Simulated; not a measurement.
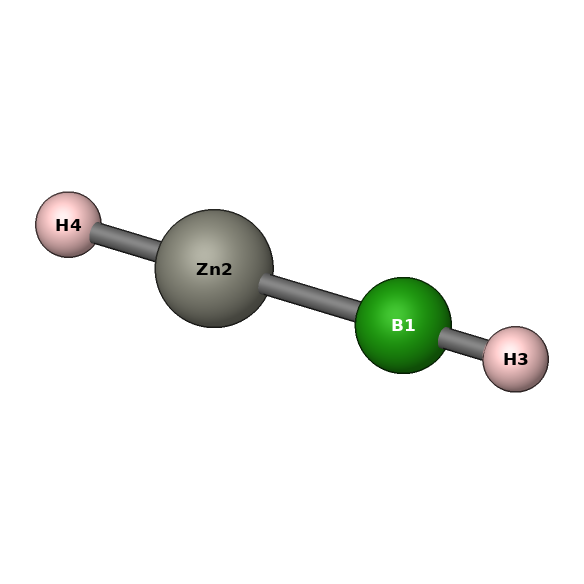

The questions are on Mulliken charges. State: neutral, doublet. The geometry was computed by an optimisation with PBE0-D4/def2-TZVP. No frequency run is at hand to confirm it as a minimum. Level of theory: UKS PBE0-D4/def2-TZVP.

Give the Mulliken charges atom by atom.

```json
{"atom": "B1", "value (e)": "−0.15"}
{"atom": "Zn2", "value (e)": "0.09"}
{"atom": "H3", "value (e)": "0.10"}
{"atom": "H4", "value (e)": "−0.03"}
```

Mulliken values depend strongly on the basis set and can even reverse the polarity of a bond.

Timing: the PBE0-D4/def2-TZVP relaxation behind this (4 atoms in its input) took 1.8 min (wall time) on 2 threads of Arm Neoverse V2. The host was shared, so the time is rough. The program was a development build.
